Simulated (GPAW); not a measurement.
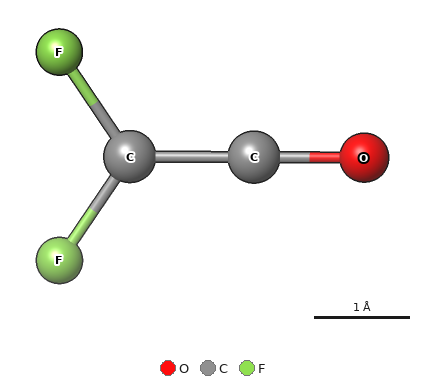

*The input geometry (ball-and-stick view, seen at a tilt).*

Bond lengths as drawn: C–C 1.31 Å, C–F 1.34 Å and C–O 1.16 Å.

# Property calculation of C$_{2}$F$_{2}$O

C$_{2}$F$_{2}$O, SMILES O=C=C(F)F, computed with PBE/real-space grid, RKS, scalar-relativistic datasets (GPAW 26.7.0).

The geometry comes from this level: GFN2-xTB.

### Input file (sp.py)
```python
import numpy as np
from ase.io import read
from ase.units import Debye
from gpaw import GPAW

# Set up the molecule
mol = read('run.sdf')
mol.center(vacuum=4.5)

# DFT calculator
gpaw_calc = GPAW(mode='fd', h=0.18, xc='PBE', maxiter=150, txt='-')
mol.calc = gpaw_calc

energy = mol.get_potential_energy()
print(f'Energy: {energy:.5f} eV')
forces = mol.get_forces()
print('Forces (eV/Ang)')
for symbol, f in zip(mol.symbols, forces):
    print(f'{symbol:2} {f[0]:9.4f} {f[1]:9.4f} {f[2]:9.4f}')
dipole = mol.get_dipole_moment() / Debye
print(f'Dipole                  {np.linalg.norm(dipole):.3f} D')
homo, lumo = gpaw_calc.get_homo_lumo()
print(f'HOMO                    {homo:.3f} eV')
print(f'LUMO                    {lumo:.3f} eV')
print(f'Gap                     {lumo - homo:.3f} eV')
```

### File run.sdf
```

     RDKit          3D

  5  4  0  0  0  0  0  0  0  0999 V2000
    0.7456   -0.9019    1.6346 O   0  0  0  0  0  0  0  0  0  0  0  0
    0.3145   -0.3808    0.6899 C   0  0  0  0  0  0  0  0  0  0  0  0
   -0.1701    0.2057   -0.3734 C   0  0  0  0  0  0  0  0  0  0  0  0
   -1.0187   -0.3844   -1.2236 F   0  0  0  0  0  0  0  0  0  0  0  0
    0.1286    1.4613   -0.7275 F   0  0  0  0  0  0  0  0  0  0  0  0
  2  1  2  0
  3  2  2  0
  4  3  1  0
  5  3  1  0
M  END
$$$$
```

Run on 1 thread of Intel Xeon (Granite Rapids), 64 GiB of memory available, shared host.

Launched with:
```bash
python sp.py > sp.log
```

### What the program printed
```
__  _  _
 | _ |_)|_||  |
 |__||  | ||/\| - 26.7.0

units:  Angstrom and eV
cores:  1
OpenMP: False

Versions:
  Python: 3.12.14
  ASE:    3.29.0
  Numpy:  2.5.5
  Scipy:  1.18.1
  Libxc:  7.0.0

        _gpaw.cpython-312-x86_64-linux-gnu.so

Input parameters:
  mode=FD(),
  h=0.18,
  maxiter=150,
  xc=XC(name='PBE')

Diagonalizing LCAO Hamiltonian
Converting LCAO to fd mode
        .-------------------------.
       /|                         |
      / |                         |
     /  |                         |
    /   |                         |
   /    |                         |
  /     |                         |
 *      |                         |
 |      |                         |
 |      |                         |
 |      |          O              |
 |      |         CF              |
 |      |        C                |
 |      |      F                  |
 |      |                         |
 |      .-------------------------.
 |     /                         /
 |    /                         /
 |   /                         /
 |  /                         /
 | /                         /
 |/                         /
 *-------------------------*

Atoms  # Å, Bohr magnetons
|   | symbol |        x |        y |        z |    initial magnetic moments |
|---|--------|----------|----------|----------|-----------------------------|
| 0 |      O | 6.264300 | 4.500000 | 7.358200 | ( 0.0000,  0.0000,  0.0000) |
| 1 |      C | 5.833200 | 5.021100 | 6.413500 | ( 0.0000,  0.0000,  0.0000) |
| 2 |      C | 5.348600 | 5.607600 | 5.350200 | ( 0.0000,  0.0000,  0.0000) |
| 3 |      F | 4.500000 | 5.017500 | 4.500000 | ( 0.0000,  0.0000,  0.0000) |
| 4 |      F | 5.647300 | 6.863200 | 4.996100 | ( 0.0000,  0.0000,  0.0000) |

Unit cell  # Å
| periodic |         x |         y |         z |   lengths |    angles |
|----------|-----------|-----------|-----------|-----------|-----------|
|       no | 10.764300 |  0.000000 |  0.000000 | 10.764300 | 90.000000 |
|       no |  0.000000 | 11.363200 |  0.000000 | 11.363200 | 90.000000 |
|       no |  0.000000 |  0.000000 | 11.858200 | 11.858200 | 90.000000 |

Number of symmetries: 1
Symmetry operations  # r_c * U_cc + t_c -> r_c
|   | kind |            matrix            |
|---|------|------------------------------|
| 0 |  E   |  1, 0, 0,  0, 1, 0,  0, 0, 1 |

BZ-sampling:
  Number of BZ points: 1
  Number of IBZ points: 1

  Monkhorst-Pack size: [1, 1, 1]
  Monkhorst-Pack shift: [0, 0, 0]

K-points  # in reciprocal-cell coordinates
|   |                                coordinates |     weight |
|---|--------------------------------------------|------------|
| 0 | (  0.00000000,   0.00000000,   0.00000000) | 1.00000000 |

Uniform wave function grid shape: (np.int64(59), np.int64(63), np.int64(63))
Spin-components: 1 (collinear spins)
Bands:           20
Projectors:      25
Spin-degeneracy: 2
Datatype:        float64

  Storage: CPU
  Wave functions: 37_467_360 bytes (37_467_360 per core)

Parallelization:
  kpt:    1
  domain: 1
  band:   1

Density:
  Valence electrons: 28.0
  Components: 1
  Grid points: [60 64 64]
  Charge: 0.0  # |e|

Potential:
  Grid points: [60 64 64]

species:
  O:
    name:    Oxygen
    Z:       8.0
    valence: 6
    core:    2
    charge:  0.0  # [|e|]
    file:    O.PBE.gz
    compensation charges:
      type: gauss
      rc: 0.21  # [Å]
      lmax: 2
    cutoffs:
      filter: 1.17  # [Å]
      core: 0.83  # [Å]
    projectors
    | kind |    occ | energy [eV] | rcut [Å] |
    |------|--------|-------------|----------|
    |   2s |  2.000 |     -23.961 |    0.688 |
    |   2p |  4.000 |      -9.029 |    0.598 |
    |    s |        |       3.251 |    0.688 |
    |    p |        |      18.182 |    0.598 |
    |    d |        |       0.000 |    0.619 |

    Using partial waves for O as LCAO basis

  C:
    name:    Carbon
    Z:       6.0
    valence: 4
    core:    2
    charge:  0.0  # [|e|]
    file:    C.PBE.gz
    compensation charges:
      type: gauss
      rc: 0.20  # [Å]
      lmax: 2
    cutoffs:
      filter: 1.14  # [Å]
      core: 1.14  # [Å]
    projectors
    | kind |    occ | energy [eV] | rcut [Å] |
    |------|--------|-------------|----------|
    |   2s |  2.000 |     -13.751 |    0.635 |
    |   2p |  2.000 |      -5.284 |    0.635 |
    |    s |        |      13.461 |    0.635 |
    |    p |        |      21.927 |    0.635 |
    |    d |        |       0.000 |    0.635 |

    Using partial waves for C as LCAO basis

  F:
    name:    Fluorine
    Z:       9.0
    valence: 7
    core:    2
    charge:  0.0  # [|e|]
    file:    F.PBE.gz
    compensation charges:
      type: gauss
      rc: 0.20  # [Å]
      lmax: 2
    cutoffs:
      filter: 1.14  # [Å]
      core: 0.74  # [Å]
    projectors
    | kind |    occ | energy [eV] | rcut [Å] |
    |------|--------|-------------|----------|
    |   2s |  2.000 |     -29.898 |    0.635 |
    |   2p |  5.000 |     -11.110 |    0.635 |
    |    s |        |      -2.687 |    0.635 |
    |    p |        |      16.102 |    0.635 |
    |    d |        |       0.000 |    0.635 |

    Using partial waves for F as LCAO basis

Reference energy: -9524.270103  # eV

eigensolver:
  PPCG
  Converge bands: occupied
  niter=2

density mixing:
  MSR1-Mixer
  Pratt-step length: 0.05
  Maximum mixing coefficient: 0.75
  Old densities: 10
  SVD Regularization: 0.005
  Good broyden scale: 1.0
  Trust region scale: 1.0
  Backstep threshold: 4.0
  History deletion threshold: 6.0
  Fourier metric: weight=20.0, sigma=0.015

occupation numbers:
  # Zero width

FastPoissonSolver using
    Stencil: 6*3+1=19 point O(h^6) finite-difference Laplacian
    FFT axes: []
    FST axes: [np.int64(0), np.int64(1), np.int64(2)]

xc functional:
  name: PBE with 2 nearest neighbor stencil
interpolation: tri-quintic # 5. degree polynomial

Initialization done in: 1.772 s

convergence criteria:
- Maximum [total energy] change in last 3 cyles: 0.0005 eV / valence electron
- Maximum integral of absolute [dens]ity change: 0.0001 electrons / valence electron
- Maximum integral of absolute [eigenst]ate change: 4e-08 eV^2 / valence electron
maximum number of iterations: 150

SCF iterations
|iter     |     time |      energy | eigst |  dens |
|---------|----------|-------------|-------|-------|
|iter:   1| 00:00:03 |  -32.530183 | +1.16 |       |
|iter:   2| 00:00:05 |  -32.351291 | -0.15 | -0.95 |
|iter:   3| 00:00:06 |  -31.094436 | -0.01 | -0.99 |
|iter:   4| 00:00:08 |  -31.048636 | -0.40 | -1.49 |
|iter:   5| 00:00:09 |  -31.034608 | -1.39 | -1.90 |
|iter:   6| 00:00:10 |  -31.035268 | -2.30 | -2.13 |
|iter:   7| 00:00:12 |  -31.035262c| -3.05 | -2.74 |
|iter:   8| 00:00:13 |  -31.035291c| -3.91 | -3.19 |
|iter:   9| 00:00:15 |  -31.035295c| -4.79 | -3.64 |
|iter:  10| 00:00:16 |  -31.035295c| -5.53 | -4.08c|
|iter:  11| 00:00:18 |  -31.035295c| -6.20 | -4.61c|
|iter:  12| 00:00:19 |  -31.035295c| -6.93 | -5.18c|
|iter:  13| 00:00:21 |  -31.035295c| -7.64c| -5.52c|

Converged in 13 steps
SCF loop duration: 18.424 s (1.417 s/step)
Energy contributions relative to reference atoms: (reference = -9524.270103)

Energy contributions:
  Kinetic:          38.269316
  Coulomb:         -39.830458
  Zero:              1.137384
  External:          0.000000
  Xc:              -30.611537
  Entropy:           0.000000
  Spinorbit:         0.000000
  ----------------------------
  Free energy:     -31.035295
  Extrapolated:    -31.035295

dipole moment: (0.004295, -0.005155, 0.009039)  # |e|*Ang

Fermi level: -4.816
Eigenvalues  # (at kpt = [0.000, 0.000, 0.000])
| band index |      eig [eV] | occ [0-2] |
|------------|---------------|-----------|
|          0 |       -32.563 |     2.000 |
|        ... |               |           |
|          6 |       -13.185 |     2.000 |
|          7 |       -13.088 |     2.000 |
|          8 |       -11.747 |     2.000 |
|          9 |       -11.272 |     2.000 |
|         10 |       -11.270 |     2.000 |
|         11 |       -10.930 |     2.000 |
|         12 |       -10.545 |     2.000 |
|         13 |        -5.723 |     2.000 |
|         14 |        -3.908 |     0.000 |
|         15 |        -0.528 |     0.000 |
|         16 |         0.205 |     0.000 |
|         17 |         0.508 |     0.000 |
|         18 |         0.919 |     0.000 |
|         19 |         2.014 |     0.000 |

Gap: 1.814 eV
Transition (v -> c):
  (s=0, k=0, n=13, [0.00, 0.00, 0.00]) -> (s=0, k=0, n=14, [0.00, 0.00, 0.00])
No difference between direct/indirect transitions
vacuum-level: 0.000  # V
Energy: -31.03530 eV

Forces  # eV/Ang
|        x |        y |        z |
|----------|----------|----------|
|  0.61919 | -0.74870 |  1.39041 |  # O    0
| -0.31255 |  0.36943 | -0.70724 |  # C    1
| -0.34805 |  0.42820 | -0.79322 |  # C    2
| -0.17619 | -0.13313 |  0.16437 |  # F    3
|  0.14152 |  0.04318 |  0.06632 |  # F    4

Force computation time: 0.045  # s
Forces (eV/Ang)
O     0.6192   -0.7487    1.3904
C    -0.3125    0.3694   -0.7072
C    -0.3481    0.4282   -0.7932
F    -0.1762   -0.1331    0.1644
F     0.1415    0.0432    0.0663
Dipole                  0.054 D
HOMO                    -5.723 eV
LUMO                    -3.908 eV
Gap                     1.814 eV
```

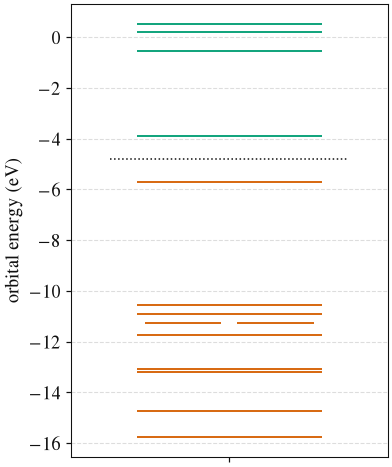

*Orbital energies near the frontier; the dotted line parts filled from empty levels, and levels within 0.02 eV of each other stand side by side.*

Highest filled −5.72 eV, lowest empty −3.91 eV, 1.81 eV apart.

### Results in brief

```csv
quantity,value
outcome,converged
energy relative to the program's reference atoms,−31.0353 eV
largest force,1.696 eV/Å
HOMO,−5.72 eV
LUMO,−3.91 eV
dipole moment,0.05 D
wall time,21 s
peak memory,0.74 GiB
```
